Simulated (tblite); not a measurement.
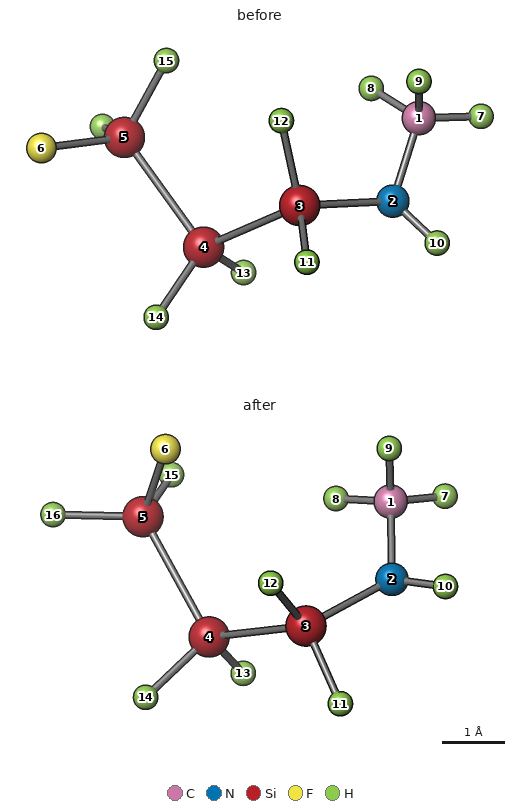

The structure of CH10FNSi3 before (top) and after (bottom) a relaxation, at one scale.

A ball-and-stick model, seen at a tilt.

Level of theory: GFN2-xTB geometry optimisation, gas phase (tblite 0.8.0). 

Question: Summarise the run.

Answer: F6 moves most after the best rigid fit: 2.48 Å. By element the largest moves are F 2.48 Å, H 1.98 Å, Si 0.55 Å, N 0.52 Å, C 0.47 Å. Among the contacts that change: Si3–Si4 2.232 → 2.319 Å, Si4–Si5 2.228 → 2.311 Å, Si5–F6 1.698 → 1.623 Å, N2–Si3 1.782 → 1.723 Å. Among the angles between lasting bonds that change: C1–N2–Si3 111.0° → 124.1°, F6–Si5–H16 113.4° → 102.1°, Si3–Si4–Si5 105.8° → 116.5°. Groups turn about Si4–Si5 by about 85°, N2–Si3 by about 55°, Si3–Si4 by about 45°. The energy falls by 73.1 kJ/mol in 218 geometry steps. The run took 2.7 s on 1 thread of Arm Neoverse N1, on a shared host.
